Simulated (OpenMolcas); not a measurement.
# SiS (SMILES [Si-]#[S+]): a chain of runs

Aim: the energy (UHF/STO-3G), then a single-point energy (CASSCF(4,4)/STO-3G), then a single-point energy (CASPT2(4,4)/STO-3G), then a single-point energy (SC-NEVPT2(4,4)/STO-3G), then the energy (MRCI(4,4)/STO-3G) of SiS. 

The results are computed with OpenMolcas 26.06.

2 further runs of the same task are left out: 1 for a known fault of the program, 1 that didn't finish.

## (1) The structure to begin with

The species is SiS (2 atoms), meant as a singlet with charge 0. As SMILES, `[Si-]#[S+]`. The Si1–S2 distance was set to 2.412 Å, away from the relaxed value.

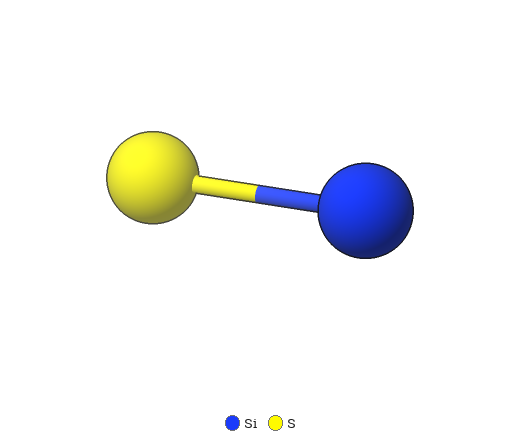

The structure, seen from a chosen angle (silicon blue, sulfur yellow).

## (2) A single-point energy at UHF/STO-3G (run 1)

step1.input reads:

```
&GATEWAY
  BasLib = $CurrDir
  Coord
  2
  angstrom
  Si       0.000000       0.000000      -0.482379
  S        0.000000       0.000000       1.929321
  Basis = STO-3G
  Group = NoSym

&SEWARD

&SCF
  UHF
  Scramble = 0.25
  PrOrbitals = 1 1
```

The basis set STO-3G is read from a file made from the Basis Set Exchange's data (not shown).

Launch:

```console
$ export MOLCAS_MEM=1860
$ pymolcas step1.input > step1.log
```

What it wrote, shortened:

```text
--- Start Module: gateway ---
[...]
--- Stop Module: gateway /rc=_RC_ALL_IS_WELL_ ---
--- Start Module: seward ---
[...]
      Basis functions           18
--- Stop Module: seward /rc=_RC_ALL_IS_WELL_ ---
--- Start Module: scf ---
[...]
       Convergence after  38 Iterations
[...]
::    Total SCF energy                               -678.6709378943
[...]
      Total spin, S                                     0.6225738117
[...]
      Total electronic charge=   30.000000
      Total            charge=   -0.000000
[...]
      Dipole Moment (debye):
      Origin of the operator (angstrom)=    0.0000    0.0000    0.8038
                   X= -1.1397E-06               Y= -6.7204E-06               Z= -2.0007E+00           Total=  2.0007E+00
      Quadrupole Moment (debye*angstrom):
[...]
--- Stop Module: scf /rc=_RC_ALL_IS_WELL_ ---
[...]
```

Wall time 1.9 s (1 thread of Arm Neoverse V2, shared host); peak memory 0.37 GiB.

## (3) The energy at CASSCF(4,4)/STO-3G (run 2)

step2.inp reads:

```
* SSi CASSCF

&GATEWAY
 BasLib
 $CurrDir
 Coord
 2
 angstrom
 Si       0.000000       0.000000      -0.482379
 S        0.000000       0.000000       1.929321
 Basis
 STO-3G
 Group
 NoSym

&SEWARD

&RASSCF
 FileOrb
 $CurrDir/step1.UnaOrb
 Spin
 1
 Nactel
 4 0 0
 Inactive
 13
 Ras2
 4
 OrbListing
 Nothing
 OrbAppear
 Compact
```

The basis set STO-3G is read from a file made from the Basis Set Exchange's data (not shown).

Launch:

```console
$ export MOLCAS_MEM=1860
$ pymolcas step2.inp > step2.log
```

What it wrote, shortened:

```text
--- Start Module: gateway ---
[...]
--- Stop Module: gateway /rc=_RC_ALL_IS_WELL_ ---
--- Start Module: seward ---
[...]
      Basis functions           18
--- Stop Module: seward /rc=_RC_ALL_IS_WELL_ ---
--- Start Module: rasscf ---
[...]
      Number of active orbitals                  4
[...]
      Spin quantum number                      0.0
[...]
      Active orbitals                            4
[...]
      Number of CSFs                            20
[...]
      Number of root(s) required                 1
[...]
      Convergence after 11 iterations
[...]
      printout of CI-coefficients larger than  0.05 for root  1
      energy=    -678.710610
      conf/sym  1111     Coeff  Weight
             1  2200  -0.88199 0.77790
             6  2020   0.40595 0.16479
            10  udud   0.15639 0.02446
            14  0202   0.13005 0.01691
            15  uudd   0.05897 0.00348
            20  0022  -0.09548 0.00912
      Natural orbitals and occupation numbers for root  1
      sym 1:   1.916870   1.619582   0.380536   0.083012
      ************************************************************************************************************************
      *                                                    Final results                                                     *
[...]
::    RASSCF root number  1 Total energy:   -678.71060998
[...]
      Total electronic charge=   30.000000
      Total            charge=   -0.000000
[...]
      Dipole Moment (debye):
      Origin of the operator (angstrom)=    0.0000    0.0000    0.8038
                   X=  1.0347E-05               Y=  3.3080E-05               Z= -1.9844E+00           Total=  1.9844E+00
      Quadrupole Moment (debye*angstrom):
[...]
--- Stop Module: rasscf /rc=_RC_ALL_IS_WELL_ ---
[...]
```

Run time: 1.5 s. Hardware: 1 thread of Arm Neoverse V2, shared host; peak memory 0.37 GiB.

## (4) The energy at CASPT2(4,4)/STO-3G (run 3)

step3.input reads:

```
>>> EXPORT MOLCAS_PRINT=2
&gateway
baslib=$CurrDir
coord
2
angstrom
Si       0.000000       0.000000      -0.482379
S        0.000000       0.000000       1.929321
basis=STO-3G
group=NoSym
&seward
&rasscf
fileorb=$CurrDir/step2.RasOrb
spin=1
nactel=4 0 0
inactive=13
ras2=4
orblisting=Nothing
orbappear=Compact
&caspt2
imaginary=0.1
frozen=10
```

The basis set STO-3G is read from a file made from the Basis Set Exchange's data (not shown).

Launch:

```console
$ export MOLCAS_MEM=1860
$ pymolcas step3.input > step3.log
```

What it wrote:

```text
--- Start Module: gateway ---

                                              &GATEWAY

                       available to each process: 1.9 GB of memory, 1 thread

 Basis Set     1 Label: SI.STO-3G
 Basis set is read from library:.
 basistype.tbl is not found

 Basis Set     2 Label: S.STO-3G
 Basis set is read from library:.
 basistype.tbl is not found

++    Symmetry information:
      ---------------------

                    Character Table for C1

                             E
                    a        1  x, y, xy, Rz, z, xz, Ry, yz, Rx, I
--

++    Basis set information:
      ----------------------

      Basis set label: SI.STO-3G.........

      Electronic valence basis set:
      ------------------
      Associated Effective Charge  14.000000 au
      Associated Actual Charge     14.000000 au
      Nuclear Model: Point charge

      Shell  nPrim  nBasis  Cartesian Spherical Contaminant
         s       9       3        X
         p       6       2        X

      Basis set label: S.STO-3G.........

      Electronic valence basis set:
      ------------------
      Associated Effective Charge  16.000000 au
      Associated Actual Charge     16.000000 au
      Nuclear Model: Point charge

      Shell  nPrim  nBasis  Cartesian Spherical Contaminant
         s       9       3        X
         p       6       2        X
--

++    Molecular structure info:
      -------------------------

                    ************************************************
                    **** Cartesian Coordinates / bohr, angstrom ****
                    ************************************************

     Center  Label                x              y              z                     x              y              z
        1      SI1              0.000000       0.000000      -0.911564              0.000000       0.000000      -0.482379
        2      S2               0.000000       0.000000       3.645888              0.000000       0.000000       1.929321
--

            Nuclear Potential Energy             49.15026544 au

--- Stop Module: gateway /rc=_RC_ALL_IS_WELL_ ---

--- Start Module: seward ---

                                              &SEWARD

                       available to each process: 1.9 GB of memory, 1 thread

               SEWARD will generate:
                  Multipole Moment integrals up to order  2
                  Kinetic Energy integrals
                  Nuclear Attraction integrals (point charge)
                  One-Electron Hamiltonian integrals
                  Velocity integrals
                  Orbital angular momentum around (  0.0000   0.0000   1.5190 )
                  Velocity quadrupole around (  0.0000   0.0000   1.5190 )
                  Two-Electron Repulsion integrals

                   Integrals are discarded if absolute value <: 1.00E-14
                   Integral cutoff threshold is set to       <: 1.00E-16

            Nuclear Potential Energy             49.15026544 au

      Basis set specifications :
      Symmetry species         a
      Basis functions           18

--- Stop Module: seward /rc=_RC_ALL_IS_WELL_ ---

--- Start Module: rasscf ---

                                              &RASSCF

                       available to each process: 1.9 GB of memory, 1 thread

      Header of the ONEINT file:
      --------------------------

      OrdInt status: non-squared

      Cartesian coordinates in angstrom:
      -----------------------------------------------------
      No.  Label        X            Y            Z
      -----------------------------------------------------
       1   SI1        0.00000000   0.00000000  -0.48237900
       2   S2         0.00000000   0.00000000   1.92932100
      -----------------------------------------------------
      Nuclear repulsion energy =   49.15026544

++    Wave function specifications:
      -----------------------------

      Number of closed shell electrons          26
      Number of electrons in active shells       4
      Max number of holes in RAS1 space          0
      Max nr of electrons in RAS3 space          0
      Number of inactive orbitals               13
      Number of active orbitals                  4
      Number of secondary orbitals               1
      Spin quantum number                      0.0
      State symmetry                             1
--

++    Orbital specifications:
      -----------------------

      Symmetry species                           1
                                                 a
      Frozen orbitals                            0
      Inactive orbitals                         13
      Active orbitals                            4
      RAS1 orbitals                              0
      RAS2 orbitals                              4
      RAS3 orbitals                              0
      Secondary orbitals                         1
      Deleted orbitals                           0
      Number of basis functions                 18
--

++    CI expansion specifications:
      ----------------------------

      Number of CSFs                            20
      Number of spin combinations               21
      Number of determinants                    36
      Number of root(s) required                 1
      Root chosen for geometry opt.              1
      CI root used                               1

      highest root included in the CI            1
      max. size of the explicit Hamiltonian     20
--

++    Optimization specifications:
      ----------------------------

      RASSCF algorithm: Conventional
      Maximum number of macro iterations       200
      Maximum number of SX iterations          100
      Threshold for RASSCF energy            1.000E-08
      Threshold for max MO rotation          1.000E-01
      Threshold for max BLB element          1.000E-04
      Level shift parameter                  5.000E-01
      Make Quasi-Newton update
--

      The MO-coefficients are taken from the file:
      step2.RasOrb
      Title: RASSCF average (pseudo-natural) orbitals

      Total molecular charge    0.00

      ************************************************************************************************************************
      *                                            Wave function control section                                             *
      ************************************************************************************************************************

                                         RASSCF iterations: Energy and convergence statistics
                                         ----------------------------------------------------

          iter iter root      energy       change     param      element    value   shift minimum  type update hh:mm:ss
 Nr of preliminary CI iterations:   1
        1   1    3    1  -678.71060998    0.00E+00   2.12E-05   11  17 1  9.41E-06   0.28   0.00    SX    NO    0:00:00
        2   1    3    1  -678.71060999   -3.95E-10  -1.18E-05   11  17 1  5.89E-06   0.28   0.00    SX    NO    0:00:00
        3   1    3    1  -678.71060999   -1.69E-10   8.43E-06   13  18 1  4.10E-06   0.28   0.00    SX    NO    0:00:00
        4   1    3    1  -678.71060999   -9.06E-11   7.66E-06   13  18 1  3.01E-06   0.28   0.00    SX    NO    0:00:00
      Convergence after  4 iterations
        5   1    3    1  -678.71060999   -5.67E-11   7.66E-06   14  18 1 -2.42E-06   0.28   0.00    SX    NO    0:00:00

      ************************************************************************************************************************
                                                      Wave function printout:
                       occupation of active orbitals, and spin coupling of open shells (u,d: Spin up or down)
      ************************************************************************************************************************

      Note: transformation to natural orbitals
      has been made, which may change the order of the CSFs.

      printout of CI-coefficients larger than  0.05 for root  1
      energy=    -678.710610
      conf/sym  1111     Coeff  Weight
             1  2200  -0.88199 0.77790
             6  2020   0.40595 0.16479
            10  udud   0.15639 0.02446
            14  0202   0.13005 0.01691
            15  uudd   0.05897 0.00348
            20  0022  -0.09548 0.00912

      Natural orbitals and occupation numbers for root  1
      sym 1:   1.916868   1.619582   0.380536   0.083013

      ************************************************************************************************************************
      *                                                    Final results                                                     *
      ************************************************************************************************************************

++    Final optimization conditions:
      ------------------------------

      Average CI energy                            -678.71060999
      RASSCF energy for state  1                   -678.71060999
      Super-CI energy                                -0.00000000
      RASSCF energy change                           -0.00000000
      Max change in MO coefficients               7.346E-06
      Max non-diagonal density matrix element     7.659E-06
      Maximum BLB matrix element                 -2.420E-06
      (orbital pair  14,  18 in symmetry   1)
      Norm of electronic gradient            4.189E-06
--

      Final state energy(ies):
      ------------------------

::    RASSCF root number  1 Total energy:   -678.71060999
      Von Neumann Entropy (Root   1) =  0.95120

      Mulliken population analysis for root number:  1
      -----------------------------------------------

++    Molecular charges:
      ------------------

      Mulliken charges per centre
      ---------------------------

                SI1     S2
      Total   13.7945 16.2055

      N-E      0.2055 -0.2055

      Total electronic charge=   30.000000

      Total            charge=   -0.000000
--

      Expectation values of various properties for root number:  1
      -----------------------------------------------------------

++    Molecular properties:
      ---------------------

      Charge (e):
                      =   -0.0000
      Dipole Moment (debye):
      Origin of the operator (angstrom)=    0.0000    0.0000    0.8038
                   X=  6.9001E-06               Y=  2.3243E-05               Z= -1.9843E+00           Total=  1.9843E+00
      Quadrupole Moment (debye*angstrom):
      Origin of the operator (angstrom)=    0.0000    0.0000    0.8038
                  XX= -2.0266E+01              XY=  1.6409E-01              XZ= -3.8774E-05              YY= -1.9757E+01
                  YZ= -1.3171E-04              ZZ= -2.3206E+01
      In traceless form (debye*angstrom)
                  XX=  1.2157E+00              XY=  2.4614E-01              XZ= -5.8161E-05              YY=  1.9790E+00
                  YZ= -1.9757E-04              ZZ= -3.1948E+00
--

      Average orbitals are written to the RASORB file
      Natural orbitals for root   1 are written to the RASORB.1 file
      Spin density orbitals for root   1 are written to the SPDORB.1 file

--- Stop Module: rasscf /rc=_RC_ALL_IS_WELL_ ---

--- Start Module: caspt2 ---

                                              &CASPT2

                       available to each process: 1.9 GB of memory, 1 thread

 ###############################################################################
 ###    WARNING: User changed nr of frozen orbitals.                         ###
 ###############################################################################

++    Wave function specifications:
      -----------------------------

      Number of closed shell electrons           6
      Number of electrons in active shells       4
      Max number of holes in RAS1 space          0
      Max number of electrons in RAS3 space      0
      Number of inactive orbitals                3
      Number of active orbitals                  4
      Number of secondary orbitals               1
      Spin quantum number                      0.0
      State symmetry                             1
      Number of CSFs                            20
      Number of CASSCF root(s) available         1
      CASPT2 state passed to geometry opt.       1
      A file JOBMIX will be created
      This is a CASSCF or RASSCF reference function
--

++    Orbital specifications:
      -----------------------

      Symmetry species                           1
                                                 a
      Frozen orbitals                           10
      Inactive orbitals                          3
      Active orbitals                            4
      Secondary orbitals                         1
      Deleted orbitals                           0
      Number of basis functions                 18
--

++    CASPT2 specifications:
      ----------------------

      Type of calculation                        SS-CASPT2
      Fock operator                              state-specific
      IPEA shift                                 0.25
      Real shift                                 0.00
      Imaginary shift                            0.10
      The input orbitals will be transformed to quasi-canonical
--

--------------------------------------------------------------------------------
 Estimated memory requirements:
  POLY3 :                   250840
  RHS:                      252592
  SIGMA :                   250768
  PRPCTL:                        0
 Available workspace:    232490338

++ CASPT2 computation for group   1

********************************************************************************
 Multi-State initialization phase begins for group   1
--------------------------------------------------------------------------------
********************************************************************************
 Compute H0 matrices for state    1
--------------------------------------------------------------------------------
--------------------------------------------------------------------------------
 H0 matrices have been computed.

********************************************************************************
  CASPT2 EQUATION SOLUTION
--------------------------------------------------------------------------------
 Invalid disk address                    -8
 I/O error in DaFile_checkarg
 Unit =                    45

--- Stop Module: caspt2 /rc=-6 ---

.########################.
.# Non-zero return code #.
.########################.

    Timing: Wall=1.22 User=0.93 System=0.28
```

It took 1.4 s on 1 thread of Arm Neoverse V2, shared host; peak memory 0.37 GiB.

The program stopped with an error.

(Continued in part 2 of 2.)
